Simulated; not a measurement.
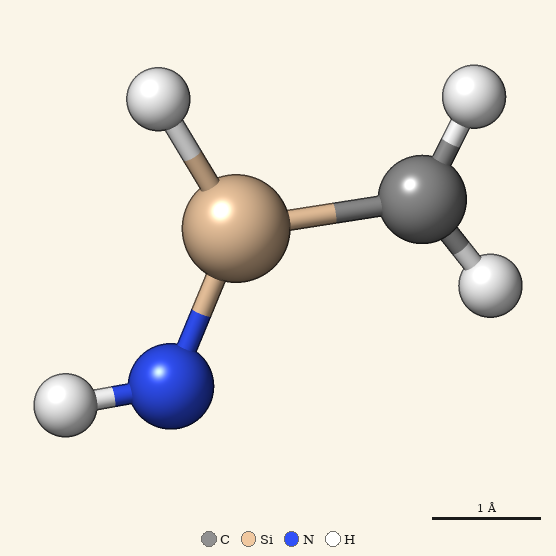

(Drawn from a calculation with the program.)

Every bond is drawn as one stick, whatever its order.

Charge 0, doublet.

### What is the molecular formula?

CH₄NSi, 7 atoms: 1 carbon, 4 hydrogen, 1 nitrogen and 1 silicon.

### What is the point group of this geometry?

Cs.

### How many sets of symmetry-equivalent atoms are there?

7: 1 C, 1 Si, 1 N, 1 H, 1 H, 1 H, 1 H.

Run time: the PBE0-D4/def2-TZVP relaxation behind this (7 atoms in its input) took 28 s of wall time on 2 threads of Arm Neoverse V1. The host was shared with other jobs. The program was a development build.
